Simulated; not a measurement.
## A substitution series on Ge: OH to F

On one Ge centre that keeps CH3, n of the OH ligands are replaced by F. The atomisation energy (no zero-point term) y in kJ/mol at CCSD(T)/def2-TZVPP. Shapes, held fixed at every level: PBE0-D4/def2-TZVP. Flexible molecules stand in one conformer, not always the lowest. Programs: an electronic-structure code.

| molecule | n | y (kJ/mol) |
| --- | --- | --- |
| Ge(CH3)(OH)3 | 0 | 4029 |
| Ge(CH3)(OH)2F | 1 | ? |
| Ge(CH3)(OH)F2 | 2 | 3350 |
| Ge(CH3)F3 | 3 | 2999 |

Task: Fit y = c + s·n to the known rows and predict Ge(CH3)(OH)2F.

Result: 
1. Means of the 3 rows: n = 1.66667, y = 3459.3.
2. Σ(Δn)² = 4.6667, Σ(Δn·Δy) = -1599.7, so the slope is -1599.7/4.6667 = -342.79.
3. Intercept: 3459.3 − (-342.79) × 1.66667 = 4030.6. The largest residual of the fit is 5.0.
4. Ge(CH3)(OH)2F: 4030.6 + (-342.79) × 1 = 3688 kJ/mol.

The run gave 3691 kJ/mol, so the prediction is off by -3 kJ/mol, within the scatter of the fit. The steps per swap are -338, -341, -351 kJ/mol. The slope is the difference between a Ge–F and a Ge–OH bond with the ligands’ own bonds. Other levels give for Ge(CH3)(OH)2F: SPW92/def2-TZVPP 4346; MP2/def2-SVP 3603; CCSD(T)/def2-SVP 3515 kJ/mol. Relativity is left out for Ge unless named. Correlated rows may include outer-core shells of Ge, which these sets cover unevenly.

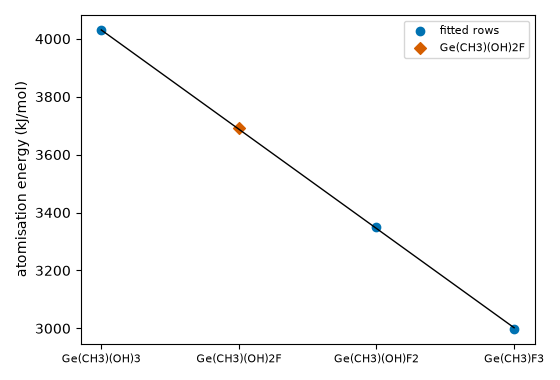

The fitted line, with the withheld member.

Timing: 12 timed runs behind this (inputs of 8 to 11 atoms) needed 0.45 s to 4.3 min of wall time each (median 6.3 s), on 4 threads of various AMD EPYC and Intel Xeon processors (where recorded). For example: CCSD(T)/def2-SVP single point (4 runs), 2.5 to 11 s each; CCSD(T)/def2-TZVPP single point (4 runs), 47 s to 4.3 min each. The times give a sense of scale, and aren't a controlled comparison. Some hosts were shared, so the times are rough. The program was a development build.
